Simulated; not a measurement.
**Run report: ZrCl2F3, molecular dynamics (part 1 of 3)**

- system: ZrCl2F3, multiplicity 2
- method: UKS PBE-D4/def2-SVP

It belongs to a series of runs on one base structure; here: dynamics from the highest image of the converged band. Figures and captions count atoms from 1; the log counts them from 0 in places.

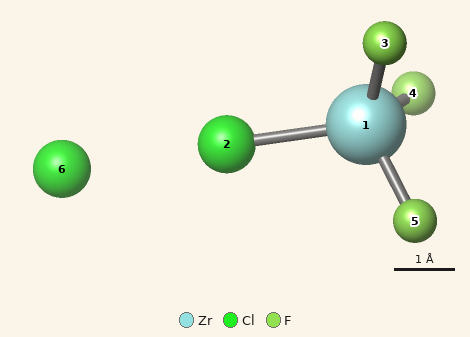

*The input geometry (ball-and-stick view, seen at a tilt; atoms are numbered from 1 in the order of the input). Sticks mark near contacts.*

Bond lengths as drawn: Cl–Zr 2.37 Å and F–Zr 1.90 Å.

Input:
```yaml
crystal:
  periodic: [false, false, false]
  atoms:
    - { symbol: Zr, position_ang: [0.000258, 2.0e-05, 0.052331] }
    - { symbol: Cl, position_ang: [0.01257, 0.000297, 2.419828] }
    - { symbol: F, position_ang: [1.780755, -3.2e-05, -0.606597] }
    - { symbol: F, position_ang: [-0.894498, 1.545056, -0.594786] }
    - { symbol: F, position_ang: [-0.894498, -1.545118, -0.594529] }
    - { symbol: Cl, position_ang: [-0.002688, -0.000224, 5.22585] }
magnetization:
  spin_polarized: true
  initial_magnetization: 1
basis:
  gaussian: { orbitals: def2-SVP }
hamiltonian:
  xc: pbe
  dispersion: d4
md:
  timestep: 0.5
  n_steps: 200
  ensemble: nve
  temperature: 100.0
  initial_velocities: maxwell_boltzmann
  seed: 8468
```

Command:
```bash
dft run input.yaml --threads 4 --pin off --max-ram 5120MiB --backend cpu --events-out ev --progress --plain --runs-dir out
```

Log:
```
Engine: dft, aarch64-unknown-linux-gnu
Functional definition: PBE
  parameter kappa = 0.804
  parameter beta = 0.06672455060314922
  exchange = pbe_x(kappa = kappa, mu = beta*pi^2/3)
  correlation = pbe_c(beta = beta)
1112 factors; their error is unknown
mean field evaluation 1: about -34446.5610 eV, gradient 4.2e1 eV
mean field evaluation 2: about -34334.9014 eV, gradient 1.8e2 eV
mean field evaluation 4: about -34452.1803 eV, gradient 4.3e0 eV
mean field evaluation 8: about -34452.2677 eV, gradient 8.8e-2 eV
mean field evaluation 16: about -34452.2122 eV, gradient 5.1e-5 eV
mean field evaluation 32: about -34451.8545 eV, gradient 3.1e-3 eV
mean field -34452.21219529 eV, -1266.0954456286 hartree, gradient 1.2e-5 eV, S^2 0.751332; 4 other end points of the search recorded, 0 dependent functions left out
the calculation of the forces begins
reference -34452.21226962 eV, -1266.0954483602 hartree; 37, 36 occupied and 72, 73 virtual orbitals, 1112 factors
md step     0: t =     0.00 fs  T =   100.0 K  F+E_penalty+E_count = -34452.35738570 eV  E_kin = 0.051704 eV  conserved = -34452.30568170 eV  (105 SCF iters)
these checks for a lower state are left out or cut short: starts, cluster_reference, orbital_swaps, neighbouring_geometries, increment
1112 factors; their error is unknown
mean field -34452.21211651 eV, -1266.0954427335 hartree, gradient 1.5e-5 eV, S^2 0.751332; 0 other end points of the search recorded, 0 dependent functions left out
the calculation of the forces begins
reference -34452.21219085 eV, -1266.0954454657 hartree; 37, 36 occupied and 72, 73 virtual orbitals, 1112 factors
md step     1: t =     0.50 fs  T =    99.8 K  F+E_penalty+E_count = -34452.35727596 eV  E_kin = 0.051594 eV  conserved = -34452.30568151 eV  (34 SCF iters)
[... from here on the SCF iterations and repeated set-up lines of each step are left out, up to the last step ...]
md step     2: t =     1.00 fs  T =    99.3 K  F+E_penalty+E_count = -34452.35700981 eV  E_kin = 0.051329 eV  conserved = -34452.30568117 eV  (33 SCF iters)
md step     3: t =     1.50 fs  T =    98.5 K  F+E_penalty+E_count = -34452.35659245 eV  E_kin = 0.050912 eV  conserved = -34452.30568079 eV  (34 SCF iters)
md step     4: t =     2.00 fs  T =    97.4 K  F+E_penalty+E_count = -34452.35603103 eV  E_kin = 0.050351 eV  conserved = -34452.30568023 eV  (33 SCF iters)
md step     5: t =     2.50 fs  T =    96.0 K  F+E_penalty+E_count = -34452.35533500 eV  E_kin = 0.049655 eV  conserved = -34452.30567951 eV  (33 SCF iters)
md step     6: t =     3.00 fs  T =    94.5 K  F+E_penalty+E_count = -34452.35451571 eV  E_kin = 0.048837 eV  conserved = -34452.30567873 eV  (32 SCF iters)
md step     7: t =     3.50 fs  T =    92.7 K  F+E_penalty+E_count = -34452.35358603 eV  E_kin = 0.047908 eV  conserved = -34452.30567781 eV  (33 SCF iters)
md step     8: t =     4.00 fs  T =    90.7 K  F+E_penalty+E_count = -34452.35256038 eV  E_kin = 0.046884 eV  conserved = -34452.30567682 eV  (33 SCF iters)
md step     9: t =     4.50 fs  T =    88.5 K  F+E_penalty+E_count = -34452.35145433 eV  E_kin = 0.045779 eV  conserved = -34452.30567578 eV  (33 SCF iters)
md step    10: t =     5.00 fs  T =    86.3 K  F+E_penalty+E_count = -34452.35028434 eV  E_kin = 0.044610 eV  conserved = -34452.30567470 eV  (32 SCF iters)
md step    11: t =     5.50 fs  T =    83.9 K  F+E_penalty+E_count = -34452.34906756 eV  E_kin = 0.043394 eV  conserved = -34452.30567359 eV  (32 SCF iters)
md step    12: t =     6.00 fs  T =    81.5 K  F+E_penalty+E_count = -34452.34782153 eV  E_kin = 0.042149 eV  conserved = -34452.30567248 eV  (32 SCF iters)
md step    13: t =     6.50 fs  T =    79.1 K  F+E_penalty+E_count = -34452.34656394 eV  E_kin = 0.040893 eV  conserved = -34452.30567137 eV  (32 SCF iters)
md step    14: t =     7.00 fs  T =    76.7 K  F+E_penalty+E_count = -34452.34531236 eV  E_kin = 0.039642 eV  conserved = -34452.30567029 eV  (32 SCF iters)
md step    15: t =     7.50 fs  T =    74.3 K  F+E_penalty+E_count = -34452.34408402 eV  E_kin = 0.038415 eV  conserved = -34452.30566925 eV  (32 SCF iters)
md step    16: t =     8.00 fs  T =    72.0 K  F+E_penalty+E_count = -34452.34289557 eV  E_kin = 0.037227 eV  conserved = -34452.30566829 eV  (32 SCF iters)
md step    17: t =     8.50 fs  T =    69.8 K  F+E_penalty+E_count = -34452.34176279 eV  E_kin = 0.036095 eV  conserved = -34452.30566737 eV  (34 SCF iters)
md step    18: t =     9.00 fs  T =    67.8 K  F+E_penalty+E_count = -34452.34070053 eV  E_kin = 0.035034 eV  conserved = -34452.30566652 eV  (33 SCF iters)
md step    19: t =     9.50 fs  T =    65.9 K  F+E_penalty+E_count = -34452.33972239 eV  E_kin = 0.034057 eV  conserved = -34452.30566575 eV  (34 SCF iters)
md step    20: t =    10.00 fs  T =    64.2 K  F+E_penalty+E_count = -34452.33884062 eV  E_kin = 0.033176 eV  conserved = -34452.30566508 eV  (35 SCF iters)
md step    21: t =    10.50 fs  T =    62.7 K  F+E_penalty+E_count = -34452.33806600 eV  E_kin = 0.032401 eV  conserved = -34452.30566456 eV  (35 SCF iters)
md step    22: t =    11.00 fs  T =    61.4 K  F+E_penalty+E_count = -34452.33740751 eV  E_kin = 0.031743 eV  conserved = -34452.30566410 eV  (35 SCF iters)
md step    23: t =    11.50 fs  T =    60.4 K  F+E_penalty+E_count = -34452.33687259 eV  E_kin = 0.031209 eV  conserved = -34452.30566384 eV  (32 SCF iters)
md step    24: t =    12.00 fs  T =    59.6 K  F+E_penalty+E_count = -34452.33646655 eV  E_kin = 0.030803 eV  conserved = -34452.30566362 eV  (32 SCF iters)
md step    25: t =    12.50 fs  T =    59.0 K  F+E_penalty+E_count = -34452.33619302 eV  E_kin = 0.030529 eV  conserved = -34452.30566352 eV  (32 SCF iters)
md step    26: t =    13.00 fs  T =    58.8 K  F+E_penalty+E_count = -34452.33605360 eV  E_kin = 0.030390 eV  conserved = -34452.30566355 eV  (32 SCF iters)
md step    27: t =    13.50 fs  T =    58.8 K  F+E_penalty+E_count = -34452.33604791 eV  E_kin = 0.030384 eV  conserved = -34452.30566369 eV  (32 SCF iters)
md step    28: t =    14.00 fs  T =    59.0 K  F+E_penalty+E_count = -34452.33617360 eV  E_kin = 0.030510 eV  conserved = -34452.30566396 eV  (32 SCF iters)
md step    29: t =    14.50 fs  T =    59.5 K  F+E_penalty+E_count = -34452.33642636 eV  E_kin = 0.030762 eV  conserved = -34452.30566435 eV  (32 SCF iters)
md step    30: t =    15.00 fs  T =    60.2 K  F+E_penalty+E_count = -34452.33680001 eV  E_kin = 0.031135 eV  conserved = -34452.30566485 eV  (31 SCF iters)
md step    31: t =    15.50 fs  T =    61.2 K  F+E_penalty+E_count = -34452.33728653 eV  E_kin = 0.031621 eV  conserved = -34452.30566546 eV  (34 SCF iters)
md step    32: t =    16.00 fs  T =    62.3 K  F+E_penalty+E_count = -34452.33787612 eV  E_kin = 0.032210 eV  conserved = -34452.30566614 eV  (35 SCF iters)
md step    33: t =    16.50 fs  T =    63.6 K  F+E_penalty+E_count = -34452.33855747 eV  E_kin = 0.032891 eV  conserved = -34452.30566690 eV  (35 SCF iters)
md step    34: t =    17.00 fs  T =    65.1 K  F+E_penalty+E_count = -34452.33931779 eV  E_kin = 0.033650 eV  conserved = -34452.30566778 eV  (35 SCF iters)
md step    35: t =    17.50 fs  T =    66.7 K  F+E_penalty+E_count = -34452.34014290 eV  E_kin = 0.034474 eV  conserved = -34452.30566874 eV  (33 SCF iters)
md step    36: t =    18.00 fs  T =    68.4 K  F+E_penalty+E_count = -34452.34101752 eV  E_kin = 0.035348 eV  conserved = -34452.30566976 eV  (34 SCF iters)
md step    37: t =    18.50 fs  T =    70.1 K  F+E_penalty+E_count = -34452.34192545 eV  E_kin = 0.036255 eV  conserved = -34452.30567083 eV  (32 SCF iters)
md step    38: t =    19.00 fs  T =    71.9 K  F+E_penalty+E_count = -34452.34284979 eV  E_kin = 0.037178 eV  conserved = -34452.30567192 eV  (33 SCF iters)
md step    39: t =    19.50 fs  T =    73.7 K  F+E_penalty+E_count = -34452.34377312 eV  E_kin = 0.038100 eV  conserved = -34452.30567303 eV  (33 SCF iters)
md step    40: t =    20.00 fs  T =    75.4 K  F+E_penalty+E_count = -34452.34467779 eV  E_kin = 0.039004 eV  conserved = -34452.30567411 eV  (32 SCF iters)
md step    41: t =    20.50 fs  T =    77.1 K  F+E_penalty+E_count = -34452.34554626 eV  E_kin = 0.039871 eV  conserved = -34452.30567520 eV  (34 SCF iters)
md step    42: t =    21.00 fs  T =    78.7 K  F+E_penalty+E_count = -34452.34636117 eV  E_kin = 0.040685 eV  conserved = -34452.30567627 eV  (32 SCF iters)
md step    43: t =    21.50 fs  T =    80.1 K  F+E_penalty+E_count = -34452.34710571 eV  E_kin = 0.041428 eV  conserved = -34452.30567724 eV  (32 SCF iters)
md step    44: t =    22.00 fs  T =    81.4 K  F+E_penalty+E_count = -34452.34776405 eV  E_kin = 0.042086 eV  conserved = -34452.30567819 eV  (34 SCF iters)
md step    45: t =    22.50 fs  T =    82.5 K  F+E_penalty+E_count = -34452.34832130 eV  E_kin = 0.042642 eV  conserved = -34452.30567906 eV  (32 SCF iters)
md step    46: t =    23.00 fs  T =    83.3 K  F+E_penalty+E_count = -34452.34876400 eV  E_kin = 0.043084 eV  conserved = -34452.30567983 eV  (32 SCF iters)
md step    47: t =    23.50 fs  T =    83.9 K  F+E_penalty+E_count = -34452.34908030 eV  E_kin = 0.043400 eV  conserved = -34452.30568048 eV  (31 SCF iters)
md step    48: t =    24.00 fs  T =    84.3 K  F+E_penalty+E_count = -34452.34926019 eV  E_kin = 0.043579 eV  conserved = -34452.30568100 eV  (32 SCF iters)
md step    49: t =    24.50 fs  T =    84.4 K  F+E_penalty+E_count = -34452.34929577 eV  E_kin = 0.043614 eV  conserved = -34452.30568138 eV  (32 SCF iters)
md step    50: t =    25.00 fs  T =    84.1 K  F+E_penalty+E_count = -34452.34918135 eV  E_kin = 0.043500 eV  conserved = -34452.30568161 eV  (31 SCF iters)
md step    51: t =    25.50 fs  T =    83.6 K  F+E_penalty+E_count = -34452.34891369 eV  E_kin = 0.043232 eV  conserved = -34452.30568168 eV  (31 SCF iters)
md step    52: t =    26.00 fs  T =    82.8 K  F+E_penalty+E_count = -34452.34849208 eV  E_kin = 0.042810 eV  conserved = -34452.30568159 eV  (32 SCF iters)
md step    53: t =    26.50 fs  T =    81.7 K  F+E_penalty+E_count = -34452.34791845 eV  E_kin = 0.042237 eV  conserved = -34452.30568133 eV  (32 SCF iters)
md step    54: t =    27.00 fs  T =    80.3 K  F+E_penalty+E_count = -34452.34719737 eV  E_kin = 0.041516 eV  conserved = -34452.30568091 eV  (32 SCF iters)
md step    55: t =    27.50 fs  T =    78.6 K  F+E_penalty+E_count = -34452.34633609 eV  E_kin = 0.040656 eV  conserved = -34452.30568032 eV  (31 SCF iters)
md step    56: t =    28.00 fs  T =    76.7 K  F+E_penalty+E_count = -34452.34534445 eV  E_kin = 0.039665 eV  conserved = -34452.30567957 eV  (31 SCF iters)
md step    57: t =    28.50 fs  T =    74.6 K  F+E_penalty+E_count = -34452.34423476 eV  E_kin = 0.038556 eV  conserved = -34452.30567867 eV  (32 SCF iters)
md step    58: t =    29.00 fs  T =    72.2 K  F+E_penalty+E_count = -34452.34302168 eV  E_kin = 0.037344 eV  conserved = -34452.30567765 eV  (31 SCF iters)
md step    59: t =    29.50 fs  T =    69.7 K  F+E_penalty+E_count = -34452.34172194 eV  E_kin = 0.036045 eV  conserved = -34452.30567650 eV  (32 SCF iters)
md step    60: t =    30.00 fs  T =    67.1 K  F+E_penalty+E_count = -34452.34035415 eV  E_kin = 0.034679 eV  conserved = -34452.30567526 eV  (31 SCF iters)
md step    61: t =    30.50 fs  T =    64.3 K  F+E_penalty+E_count = -34452.33893841 eV  E_kin = 0.033264 eV  conserved = -34452.30567394 eV  (32 SCF iters)
md step    62: t =    31.00 fs  T =    61.5 K  F+E_penalty+E_count = -34452.33749600 eV  E_kin = 0.031823 eV  conserved = -34452.30567257 eV  (96 SCF iters)
md step    63: t =    31.50 fs  T =    58.8 K  F+E_penalty+E_count = -34452.33604897 eV  E_kin = 0.030378 eV  conserved = -34452.30567118 eV  (32 SCF iters)
md step    64: t =    32.00 fs  T =    56.0 K  F+E_penalty+E_count = -34452.33461976 eV  E_kin = 0.028950 eV  conserved = -34452.30566978 eV  (33 SCF iters)
md step    65: t =    32.50 fs  T =    53.3 K  F+E_penalty+E_count = -34452.33323071 eV  E_kin = 0.027562 eV  conserved = -34452.30566842 eV  (34 SCF iters)
md step    66: t =    33.00 fs  T =    50.7 K  F+E_penalty+E_count = -34452.33190363 eV  E_kin = 0.026237 eV  conserved = -34452.30566712 eV  (33 SCF iters)
md step    67: t =    33.50 fs  T =    48.3 K  F+E_penalty+E_count = -34452.33065939 eV  E_kin = 0.024993 eV  conserved = -34452.30566590 eV  (33 SCF iters)
md step    68: t =    34.00 fs  T =    46.1 K  F+E_penalty+E_count = -34452.32951744 eV  E_kin = 0.023853 eV  conserved = -34452.30566480 eV  (31 SCF iters)
md step    69: t =    34.50 fs  T =    44.2 K  F+E_penalty+E_count = -34452.32849541 eV  E_kin = 0.022832 eV  conserved = -34452.30566383 eV  (31 SCF iters)
md step    70: t =    35.00 fs  T =    42.4 K  F+E_penalty+E_count = -34452.32760875 eV  E_kin = 0.021946 eV  conserved = -34452.30566302 eV  (30 SCF iters)
md step    71: t =    35.50 fs  T =    41.0 K  F+E_penalty+E_count = -34452.32687041 eV  E_kin = 0.021208 eV  conserved = -34452.30566239 eV  (31 SCF iters)
md step    72: t =    36.00 fs  T =    39.9 K  F+E_penalty+E_count = -34452.32629049 eV  E_kin = 0.020629 eV  conserved = -34452.30566195 eV  (32 SCF iters)
md step    73: t =    36.50 fs  T =    39.1 K  F+E_penalty+E_count = -34452.32587612 eV  E_kin = 0.020214 eV  conserved = -34452.30566170 eV  (31 SCF iters)
md step    74: t =    37.00 fs  T =    38.6 K  F+E_penalty+E_count = -34452.32563123 eV  E_kin = 0.019970 eV  conserved = -34452.30566166 eV  (32 SCF iters)
md step    75: t =    37.50 fs  T =    38.5 K  F+E_penalty+E_count = -34452.32555649 eV  E_kin = 0.019895 eV  conserved = -34452.30566182 eV  (32 SCF iters)
md step    76: t =    38.00 fs  T =    38.7 K  F+E_penalty+E_count = -34452.32564931 eV  E_kin = 0.019987 eV  conserved = -34452.30566218 eV  (32 SCF iters)
md step    77: t =    38.50 fs  T =    39.1 K  F+E_penalty+E_count = -34452.32590390 eV  E_kin = 0.020241 eV  conserved = -34452.30566274 eV  (32 SCF iters)
md step    78: t =    39.00 fs  T =    39.9 K  F+E_penalty+E_count = -34452.32631141 eV  E_kin = 0.020648 eV  conserved = -34452.30566347 eV  (31 SCF iters)
md step    79: t =    39.50 fs  T =    41.0 K  F+E_penalty+E_count = -34452.32686009 eV  E_kin = 0.021196 eV  conserved = -34452.30566437 eV  (31 SCF iters)
md step    80: t =    40.00 fs  T =    42.3 K  F+E_penalty+E_count = -34452.32753563 eV  E_kin = 0.021870 eV  conserved = -34452.30566541 eV  (31 SCF iters)
md step    81: t =    40.50 fs  T =    43.8 K  F+E_penalty+E_count = -34452.32832141 eV  E_kin = 0.022655 eV  conserved = -34452.30566657 eV  (33 SCF iters)
md step    82: t =    41.00 fs  T =    45.5 K  F+E_penalty+E_count = -34452.32919888 eV  E_kin = 0.023531 eV  conserved = -34452.30566782 eV  (33 SCF iters)
md step    83: t =    41.50 fs  T =    47.3 K  F+E_penalty+E_count = -34452.33014799 eV  E_kin = 0.024479 eV  conserved = -34452.30566914 eV  (33 SCF iters)
md step    84: t =    42.00 fs  T =    49.3 K  F+E_penalty+E_count = -34452.33114757 eV  E_kin = 0.025477 eV  conserved = -34452.30567050 eV  (32 SCF iters)
md step    85: t =    42.50 fs  T =    51.3 K  F+E_penalty+E_count = -34452.33217577 eV  E_kin = 0.026504 eV  conserved = -34452.30567187 eV  (32 SCF iters)
md step    86: t =    43.00 fs  T =    53.3 K  F+E_penalty+E_count = -34452.33321054 eV  E_kin = 0.027537 eV  conserved = -34452.30567323 eV  (32 SCF iters)
md step    87: t =    43.50 fs  T =    55.2 K  F+E_penalty+E_count = -34452.33423002 eV  E_kin = 0.028555 eV  conserved = -34452.30567454 eV  (32 SCF iters)
md step    88: t =    44.00 fs  T =    57.1 K  F+E_penalty+E_count = -34452.33521299 eV  E_kin = 0.029537 eV  conserved = -34452.30567579 eV  (32 SCF iters)
md step    89: t =    44.50 fs  T =    58.9 K  F+E_penalty+E_count = -34452.33613924 eV  E_kin = 0.030462 eV  conserved = -34452.30567695 eV  (32 SCF iters)
md step    90: t =    45.00 fs  T =    60.6 K  F+E_penalty+E_count = -34452.33698993 eV  E_kin = 0.031312 eV  conserved = -34452.30567800 eV  (32 SCF iters)
md step    91: t =    45.50 fs  T =    62.0 K  F+E_penalty+E_count = -34452.33774793 eV  E_kin = 0.032069 eV  conserved = -34452.30567893 eV  (31 SCF iters)
```

The PBE-D4/def2-SVP dynamics run behind this (6 atoms in its input) took 6.6 min (wall time) on 4 threads of Arm Neoverse V2, with a peak memory of 0.25 GiB. The host was shared, and the program was a development build.
